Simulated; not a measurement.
**Run report: CO, geometry relaxation**

- system: CO
- method: r2SCAN/def2-SVP, RKS

Figures and captions count atoms from 1; the log counts them from 0 in places.

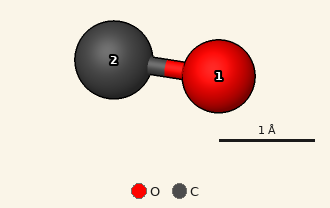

**Figure 1.** The input geometry (ball-and-stick view, seen at a tilt; atoms are numbered from 1 in the order of the input). Bond lengths as drawn: C–O 1.16 Å.

**Input**
```yaml
crystal:
  periodic: [false, false, false]
  atoms:
    - {symbol: O, position_ang: [-0.700200, -2.626600, -0.696700]}
    - {symbol: C, position_ang: [-0.691800, -1.486000, -0.467600]}
basis:
  gaussian:
    orbitals: def2-SVP
hamiltonian:
  xc: {name: r2SCAN}
relax: {}
```

Machine: 1 thread of Arm Neoverse V2, 24 GiB of memory available, shared host.

Command:
```bash
dft run input.yaml --threads 1 --pin off --max-ram 3480MiB --events-out events.jsonl --progress --plain --runs-dir runs
```

**The program's output**
```
The last accepted step is kept in runs//last_step.txt (removed where the run ends without a failure and the disk answers)
Functional definition: r2SCAN
  name "r2SCAN"
  parameter k0 = 0.174
  parameter k1 = 0.065
  parameter a1 = 4.9479
  exchange = r2scan_x(k0 = k0, k1 = k1, a1 = a1)
  correlation = r2scan_c
301 factors; their error is unknown
mean field evaluation 1: about -3077.9869 eV, gradient 2.7e1 eV
mean field evaluation 2: about -3071.0600 eV, gradient 6.7e1 eV
mean field evaluation 4: about -3079.2104 eV, gradient 6.5e-1 eV
mean field evaluation 8: about -3079.2041 eV, gradient 2.1e-2 eV
mean field -3079.20409530 eV, -113.1586633428 hartree, gradient 1.7e-6 eV, S^2 0.000000; 0 other end points of the search recorded, 0 dependent functions left out
the calculation of the forces begins
reference -3079.20409888 eV, -113.1586634742 hartree; 7, 7 occupied and 21, 21 virtual orbitals, 301 factors
relax step   1: F+E_penalty+E_count = -3079.20409530 eV  Δ(F+E_penalty+E_count) = +0.000e0 eV  max|allowed force component| = 3.397e0 eV/Å  Δτ_max = 0.0000 Å  (24 SCF iters, accepted)
these checks for a lower state are left out or cut short: starts, cluster_reference, orbital_swaps, neighbouring_geometries, increment
301 factors; their error is unknown
mean field evaluation 16: about -3079.2664 eV, gradient 1.8e-2 eV
mean field -3079.25954038 eV, -113.1607009118 hartree, gradient 2.3e-5 eV, S^2 0.000000; 0 other end points of the search recorded, 0 dependent functions left out
the calculation of the forces begins
reference -3079.25954397 eV, -113.1607010437 hartree; 7, 7 occupied and 21, 21 virtual orbitals, 301 factors
relax step   2: F+E_penalty+E_count = -3079.25954038 eV  Δ(F+E_penalty+E_count) = -5.545e-2 eV  max|allowed force component| = 3.978e-2 eV/Å  Δτ_max = 0.0153 Å  (25 SCF iters, accepted)
these checks for a lower state are left out or cut short: starts, cluster_reference, orbital_swaps, neighbouring_geometries, increment
301 factors; their error is unknown
mean field -3079.25954693 eV, -113.1607011526 hartree, gradient 2.8e-5 eV, S^2 0.000000; 0 other end points of the search recorded, 0 dependent functions left out
the calculation of the forces begins
reference -3079.25955052 eV, -113.1607012845 hartree; 7, 7 occupied and 21, 21 virtual orbitals, 301 factors
relax step   3: F+E_penalty+E_count = -3079.25954693 eV  Δ(F+E_penalty+E_count) = -6.553e-6 eV  max|allowed force component| = 3.051e-3 eV/Å  Δτ_max = 0.0002 Å  (16 SCF iters, accepted)
301 factors; their error is unknown
mean field evaluation 32: about -3078.9911 eV, gradient 1.1e1 eV
```

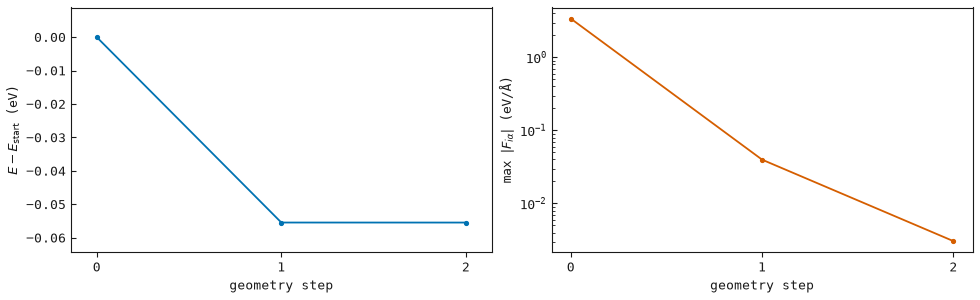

**Figure 2.** Progress of the relaxation, step by step (the first geometry is step 0 here and step 1 in the log).

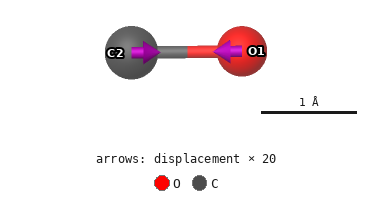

**Figure 3.** The starting structure with the displacements as pink arrows, magnified 20 times (ball-and-stick view, seen at a tilt). The two geometries are laid on each other by the best rigid fit. The largest moves after the best rigid fit, 0.015 Å, are those of O1 and C2. By element the largest moves are O 0.015 Å, C 0.015 Å. Among the contacts that change: O1–C2 1.163 → 1.133 Å. Over 2 geometry steps the energy falls by 0.055 eV. The largest force component goes from 3.4 to 0.0031 eV/Å. (Atoms are counted from 1 in the order of the input.)

```
mean field -3079.25954693 eV, -113.1607011526 hartree, gradient 2.8e-5 eV, S^2 0.000000; 1 other end points of the search recorded, 0 dependent functions left out
the calculation of the forces begins
reference -3079.25955052 eV, -113.1607012845 hartree; 7, 7 occupied and 21, 21 virtual orbitals, 301 factors
Total energy: -3079.25955052 eV, -113.1607012845 hartree
Atom 0 at    -0.700088    -2.611456    -0.693658 Å, force    -0.000022    -0.003051    -0.000613 eV/Å
Atom 1 at    -0.691912    -1.501144    -0.470642 Å, force     0.000022     0.003051     0.000613 eV/Å
Dipole moment:    -0.000356    -0.048337    -0.009709 e Å
```

**Trajectory as extended XYZ (Å, eV, eV/Å), 3 frames, from step=1 to step=3**
```
2
Properties=species:S:1:pos:R:3:forces:R:3 step=1 energy=-3079.20410
O    -0.7002   -2.6266   -0.6967    0.0250   3.3972   0.6824
C    -0.6918   -1.4860   -0.4676   -0.0250  -3.3972  -0.6824
2
Properties=species:S:1:pos:R:3:forces:R:3 step=2 energy=-3079.25954
O    -0.7001   -2.6116   -0.6937    0.0003   0.0398   0.0080
C    -0.6919   -1.5010   -0.4706   -0.0003  -0.0398  -0.0080
2
Properties=species:S:1:pos:R:3:forces:R:3 step=3 energy=-3079.25955
O    -0.7001   -2.6115   -0.6937    0.0000  -0.0031  -0.0006
C    -0.6919   -1.5011   -0.4706    0.0000   0.0031   0.0006
```

**Summary**

| quantity | value |
| --- | --- |
| outcome | converged |
| total energy | −113.160701 hartree |
| basis functions | 28 |
| largest force | 0.003 eV/Å |
| SCF solution under orbital rotations | stable |
| dipole moment | 0.24 D |
| wall time | 1.8 s |
| peak memory | 0.082 GiB |
